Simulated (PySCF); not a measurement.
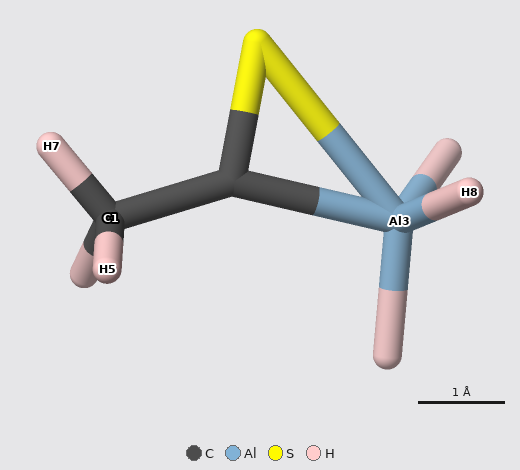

The input geometry (stick view, seen at a tilt; atoms are numbered from 1 in the order of the input). Sticks mark near contacts. Bond lengths as drawn: Al–C 2.06 Å, Al–H 1.60 to 1.62 Å, Al–S 2.68 Å, C–C 1.50 Å, C–H 1.09 Å and C–S 1.65 Å.

**C2H6AlS (charge −1): NMR shielding calculation**

C2H6AlS, charge −1, computed with GIAO PBE0/aug-cc-pVDZ NMR shielding, non-relativistic, gas phase (PySCF 2.14.0).

The geometry comes from this level: GFN2-xTB. It belongs to a series of runs on one base structure; here: PBE0/aug-cc-pVDZ; conv 1e-06. Figures and captions count atoms from 1; the log counts them from 0 in places.

**What the program printed**
```
final grid: 78288 points
cycle   1  E = -720.0442533360  dE =  8.726e-02  |g| = 3.147e-01  |ddm| = 6.566e+00
cycle   2  E = -720.0619844894  dE = -1.773e-02  |g| = 2.841e-01  |ddm| = 2.374e+00
cycle   3  E = -720.0890802267  dE = -2.710e-02  |g| = 5.720e-02  |ddm| = 1.004e+00
cycle   4  E = -720.0895273068  dE = -4.471e-04  |g| = 4.736e-02  |ddm| = 1.888e-01
cycle   5  E = -720.0901893589  dE = -6.621e-04  |g| = 5.643e-03  |ddm| = 9.193e-02
cycle   6  E = -720.0901999036  dE = -1.054e-05  |g| = 2.035e-03  |ddm| = 2.239e-02
cycle   7  E = -720.0902010499  dE = -1.146e-06  |g| = 3.371e-04  |ddm| = 5.539e-03
cycle   8  E = -720.0902010886  dE = -3.862e-08  |g| = 1.214e-04  |ddm| = 1.923e-03
converged SCF energy = -720.0902010886

GIAO shielding tensors (ppm)
atom      isotropic    diamagn.    paramagn.     s11        s22        s33       span
  0 C      142.946     229.135     -86.189    121.810    126.543    180.485     58.674
  1 C     -256.492     236.011    -492.503   -768.735   -213.352    212.611    981.345
  2 Al     537.445     805.379    -267.934    522.208    530.461    559.665     37.456
  3 S     -656.879    1056.804   -1713.683  -2021.611   -470.100    521.073   2542.684
  4 H       27.274      29.676      -2.402     24.719     28.013     29.090      4.371
  5 H       27.278      29.299      -2.022     24.602     28.154     29.076      4.474
  6 H       28.742      34.437      -5.695     27.468     28.801     29.955      2.487
  7 H       27.262      29.229      -1.967     25.346     26.609     29.830      4.484
  8 H       27.231      30.212      -2.982     22.719     27.131     31.842      9.123
  9 H       26.904      28.866      -1.962     23.740     27.510     29.463      5.723
```

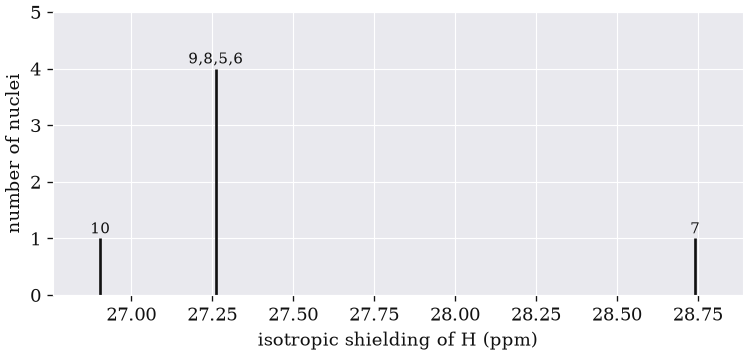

Isotropic shieldings of the hydrogen nuclei in this fixed geometry, labelled by atom number; shielding grows to the right, so chemical shift grows to the left. The least shielded is H10 (26.9 ppm), the most shielded H7 (28.7 ppm).

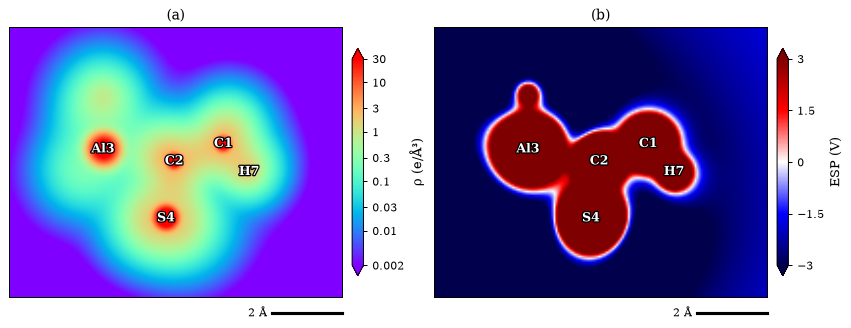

(a) electron density; (b) electrostatic potential on the plane of atoms Al3, C2 and S4. Atoms in the plane: C, Al, S and H. C–C (1.50 Å): ρ at the midpoint is about 1.7 e/Å³. C–H (1.09 Å): ρ at the midpoint is about 1.9 e/Å³.

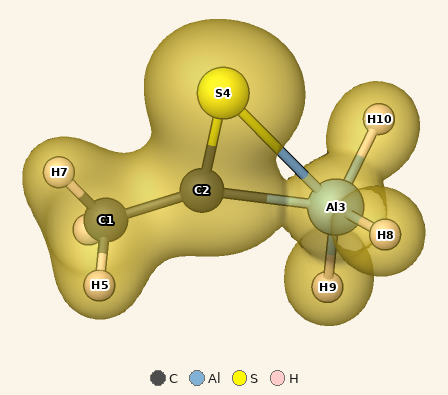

Isosurface of the total electron density at 0.3 e/Å³ (yellow), seen at a tilt. At this value the surface is in one piece. It is pinched off along the Al–S (2.68 Å) contacts. On the grid the lowest density along these lines, outside the cores, is 1.7 e/Å³ (C–C, 1.50 Å), 1.5 e/Å³ (C–S, 1.65 Å), 0.39 e/Å³ (C–Al, 2.06 Å) and 0.2 e/Å³ (Al–S, 2.68 Å).

The run was set up as follows.

**Input file**
```
{"job": {"kind": "nmr", "xc": "PBE0", "basis": "aug-cc-pVDZ", "pop": true, "scf": {"conv": 1e-06}}, "charge": -1, "multiplicity": 1}
C     -1.714608    -0.147624     0.064960
C     -0.284867     0.257673    -0.107637
Al     1.728091    -0.132079     0.102613
S      0.023310     1.630918    -0.966214
H     -1.934859    -0.216130     1.132240
H     -1.843689    -1.148496    -0.352499
H     -2.419913     0.541562    -0.409865
H      2.252310     0.908562     1.206102
H      1.671144    -1.671388     0.589143
H      2.531965    -0.018345    -1.281370
```

The first line tells a small driver script what to run in PySCF; the rest is the geometry in Å.

Command:
```bash
OMP_NUM_THREADS=1 python <driver script> task.json out
```

**Summary**

| quantity | value |
| --- | --- |
| outcome | converged |
| total energy | −720.090201 hartree |
| HOMO | −1.13 eV |
| LUMO | 2.23 eV |
| isotropic shielding, C | −256.5 to 142.9 ppm |
| isotropic shielding, Al | 537.4 ppm |
| isotropic shielding, S | −656.9 ppm |
| isotropic shielding, H | 26.9 to 28.7 ppm |
| hardware | 1 CPU thread, shared host |
| wall time | 17 s |
| peak memory | 0.79 GiB |

**Remarks**

Settings noted for this run: PBE0/aug-cc-pVDZ; conv 1e-06.

Hardware used: one thread of Intel Xeon Platinum 8488C. The machine was shared with other jobs.
